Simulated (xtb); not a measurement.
**One shape, several levels: [C4H6]+ (SMILES [CH2][CH+]C=C)**

We compute a comparison of 4 runs (GFN-FF, GFN2-xTB, GFN0-xTB, GFN1-xTB) of [C4H6]+. 

The calculation is run with xtb 6.7.1.

3 further runs of the same task are left out: 3 set aside as unsound or not needed.

### 1 The system as given

[C4H6]+: 10 atoms, total charge +1, spin state doublet. SMILES: `[CH2][CH+]C=C`. Geometry: relaxed at GFN2-xTB.

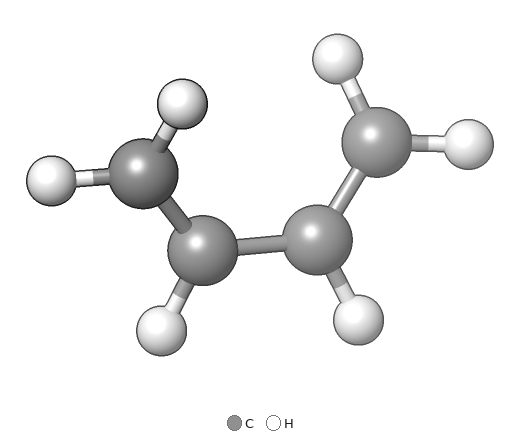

Viewed from a chosen angle; carbon grey, hydrogen white.

### 2 Energy and forces at GFN-FF (run 1)

coord

```
$coord
     -1.811850511030      2.048519810878     -1.323904328390  c
     -1.044451629081     -0.395387397055     -1.388173913889  c
      0.530616198534     -1.652905646688      0.404609260544  c
      2.184580091851     -0.570262652628      2.034800399213  c
     -2.632690847784      2.925277143659     -2.980702810895  h
     -1.699922032668      3.220320083497      0.346878127436  h
     -1.721332629660     -1.582929088293     -2.926259801244  h
      0.390757568050     -3.705431676950      0.384956108848  h
      2.947651500975     -1.637315406160      3.604199048454  h
      2.856604496291      1.350133727000      1.843579012662  h
$end
```

Run with:

```
$ xtb coord --gfnff --grad -c 1 --uhf 1 -P 1 | tee coord.out
```

Standard output:

```text
* xtb version 6.7.1
[...]
         ::                     SUMMARY                     ::
         :::::::::::::::::::::::::::::::::::::::::::::::::::::
         :: total energy              -0.310727744296 Eh    ::
         :: gradient norm              0.042527515006 Eh/a0 ::
         ::.................................................::
         :: bond energy               -1.767263983572 Eh    ::
         :: angle energy               0.003423142128 Eh    ::
         :: torsion energy             0.005664263788 Eh    ::
         :: repulsion energy           0.084428735647 Eh    ::
         :: electrostat energy         1.366477956069 Eh    ::
         :: dispersion energy         -0.003224822902 Eh    ::
         :: HB energy                 -0.000000009706 Eh    ::
         :: XB energy                  0.000000000000 Eh    ::
         :: bonded atm energy         -0.000233025748 Eh    ::
         :: external energy            0.000000000000 Eh    ::
         :: add. restraining           0.000000000000 Eh    ::
         :: total charge               1.000000000000 e     ::
[...]
molecular dipole:
                 x           y           z       tot (Debye)
 q only:        0.015       0.063       0.030       0.181
           -------------------------------------------------
          | TOTAL ENERGY               -0.310727744296 Eh   |
          | GRADIENT NORM               0.042527515006 Eh/α |
           -------------------------------------------------
########################################################################
[WARNING] Runtime exception occurred
-1- gfnff_setup: Could not read topology file.
########################################################################
[...]
```

Standard error:

```text
normal termination of xtb
```

Run time: 0.021 s. Hardware: 1 thread of Intel Xeon Platinum 8375C at 2.90GHz (Ice Lake), shared host.

### 3 Energy and forces at GFN2-xTB (run 2)

geom.xyz

```xyz
10

C     -0.95879     1.08403    -0.70058
C     -0.55270    -0.20923    -0.73459
C      0.28079    -0.87468     0.21411
C      1.15603    -0.30177     1.07677
H     -1.39316     1.54799    -1.57732
H     -0.89956     1.70412     0.18356
H     -0.91089    -0.83765    -1.54851
H      0.20678    -1.96083     0.20371
H      1.55983    -0.86643     1.90726
H      1.51165     0.71446     0.97558
```

Run with:

```
$ xtb geom.xyz --gfn 2 --grad --json -c 1 -u 1 -P 1 | tee out.txt
```

Standard output:

```text
* xtb version 6.7.1
[...]
          :  # basis functions                  22          :
[...]
          :  # electrons                        21          :
[...]
          :  Hamiltonian                  GFN2-xTB          :
[...]
          :  net charge                          1          :
          :  unpaired electrons                  1          :
[...]
   *** convergence criteria satisfied after 11 iterations ***
[...]
         ::                     SUMMARY                     ::
         :::::::::::::::::::::::::::::::::::::::::::::::::::::
         :: total energy             -11.037433418625 Eh    ::
         :: gradient norm              0.000799615171 Eh/a0 ::
         :: HOMO-LUMO gap              3.148218865426 eV    ::
         ::.................................................::
         :: SCC energy               -11.252591923843 Eh    ::
         :: -> isotropic ES            0.104367745540 Eh    ::
         :: -> anisotropic ES         -0.021570040754 Eh    ::
         :: -> anisotropic XC          0.017683824816 Eh    ::
         :: -> dispersion             -0.003566552290 Eh    ::
         :: repulsion energy           0.215158505218 Eh    ::
         :: add. restraining           0.000000000000 Eh    ::
         :: total charge               1.000000000030 e     ::
         :::::::::::::::::::::::::::::::::::::::::::::::::::::
[...]
        11        1.0000           -0.6273608             -17.0714 (HOMO)
        12                         -0.5116659             -13.9231 (LUMO)
[...]
     #   Z          covCN         q      C6AA      α(0)
     1   6 C        2.836    -0.006    28.168     8.697
     2   6 C        2.889     0.034    27.232     8.556
     3   6 C        2.889     0.034    27.227     8.555
     4   6 C        2.836    -0.006    28.167     8.697
     5   1 H        0.925     0.163     1.308     1.788
     6   1 H        0.925     0.150     1.389     1.843
     7   1 H        0.925     0.158     1.339     1.810
     8   1 H        0.925     0.158     1.336     1.808
     9   1 H        0.925     0.163     1.306     1.787
    10   1 H        0.925     0.151     1.386     1.841
[...]
molecular dipole:
                 x           y           z       tot (Debye)
 q only:       -0.003      -0.019      -0.007
   full:       -0.006      -0.032      -0.012       0.087
molecular quadrupole (traceless):
[...]
          | TOTAL ENERGY              -11.037433418625 Eh   |
          | GRADIENT NORM               0.000799615171 Eh/α |
          | HOMO-LUMO GAP               3.148218865426 eV   |
           -------------------------------------------------
[...]
```

Standard error:

```text
normal termination of xtb
```

Run time: 0.029 s. Hardware: 1 thread of Intel Xeon Platinum 8375C at 2.90GHz (Ice Lake), shared host.

Run 3 isn't shown in full; the table further down has it.

### 4 Energy and forces at GFN1-xTB (run 4)

struc.xyz

```xyz
10

C     -0.95879000     1.08403000    -0.70058000
C     -0.55270000    -0.20923000    -0.73459000
C      0.28079000    -0.87468000     0.21411000
C      1.15603000    -0.30177000     1.07677000
H     -1.39316000     1.54799000    -1.57732000
H     -0.89956000     1.70412000     0.18356000
H     -0.91089000    -0.83765000    -1.54851000
H      0.20678000    -1.96083000     0.20371000
H      1.55983000    -0.86643000     1.90726000
H      1.51165000     0.71446000     0.97558000
```

Run with:

```
$ xtb struc.xyz --grad --chrg 1 -u 1 --gfn 1 --json > run.log 2> xtb.err
```

Standard output:

```text
* xtb version 6.7.1
[...]
          :  # basis functions                  28          :
[...]
          :  # electrons                        21          :
[...]
          :  Hamiltonian                  GFN1-xTB          :
[...]
          :  net charge                          1          :
          :  unpaired electrons                  1          :
[...]
   *** convergence criteria satisfied after 9 iterations ***
[...]
         ::                     SUMMARY                     ::
         :::::::::::::::::::::::::::::::::::::::::::::::::::::
         :: total energy             -11.078404681307 Eh    ::
         :: gradient norm              0.018199199686 Eh/a0 ::
         :: HOMO-LUMO gap              3.154337225688 eV    ::
         ::.................................................::
         :: SCC energy               -11.284132327076 Eh    ::
         :: -> electrostatic           0.121065471133 Eh    ::
         :: repulsion energy           0.208513966862 Eh    ::
         :: dispersion energy         -0.002786321094 Eh    ::
         :: halogen bond corr.         0.000000000000 Eh    ::
         :: add. restraining           0.000000000000 Eh    ::
         :: total charge               1.000000000000 e     ::
         :::::::::::::::::::::::::::::::::::::::::::::::::::::
[...]
        11        1.0000           -0.6617808             -18.0080 (HOMO)
        12                         -0.5458610             -14.8536 (LUMO)
[...]
     #   Z sym  total        # sym  WBO       # sym  WBO       # sym  WBO
 ---------------------------------------------------------------------------
     1   6 C    3.783 --     2 C    1.605     6 H    0.967     5 H    0.959
                             4 C    0.119
     2   6 C    3.941 --     1 C    1.605     3 C    1.274     7 H    0.935
     3   6 C    3.941 --     4 C    1.605     2 C    1.274     8 H    0.934
     4   6 C    3.783 --     3 C    1.605    10 H    0.966     9 H    0.959
                             1 C    0.119
     5   1 H    0.988 --     1 C    0.959
     6   1 H    0.991 --     1 C    0.967
     7   1 H    0.987 --     2 C    0.935
     8   1 H    0.987 --     3 C    0.934
     9   1 H    0.988 --     4 C    0.959
    10   1 H    0.991 --     4 C    0.966
 ---------------------------------------------------------------------------
[...]
          | TOTAL ENERGY              -11.078404681307 Eh   |
          | GRADIENT NORM               0.018199199686 Eh/α |
          | HOMO-LUMO GAP               3.154337225688 eV   |
           -------------------------------------------------
[...]
```

Standard error:

```text
normal termination of xtb
```

Run time: 0.029 s. Hardware: 1 thread of Intel Xeon Platinum 8375C at 2.90GHz (Ice Lake), shared host.

### 5 Overview of the runs

| run | level | energy (Eh) | dispersion energy (kJ/mol) | largest force (eV/Å) | wall time |
| --- | --- | --- | --- | --- | --- |
| 1 | GFN-FF | -0.310728 | -8.47 | 1.156 | 0.021 s |
| 2 | GFN2-xTB | -11.037433 | -9.36 | 0.023 | 0.029 s |
| 3 | GFN0-xTB | -9.957777 | -4.50 | 0.575 | 0.025 s |
| 4 | GFN1-xTB | -11.078405 | -7.32 | 0.531 | 0.029 s |

### 6 What came out

| quantity | value |
| --- | --- |
| run 4: total energy | -11.07840 Eh |
| run 4: HOMO energy (partly filled) | -18.01 eV |
| run 4: LUMO energy | -14.85 eV |
| run 4: dispersion energy | -7.32 kJ/mol |
| run 4: largest force on an atom | 0.531 eV/Å |

Force-field and semi-empirical energies have zeros of their own, so their totals don't compare. All runs together took 0.1 s, the longest 0.029 s.
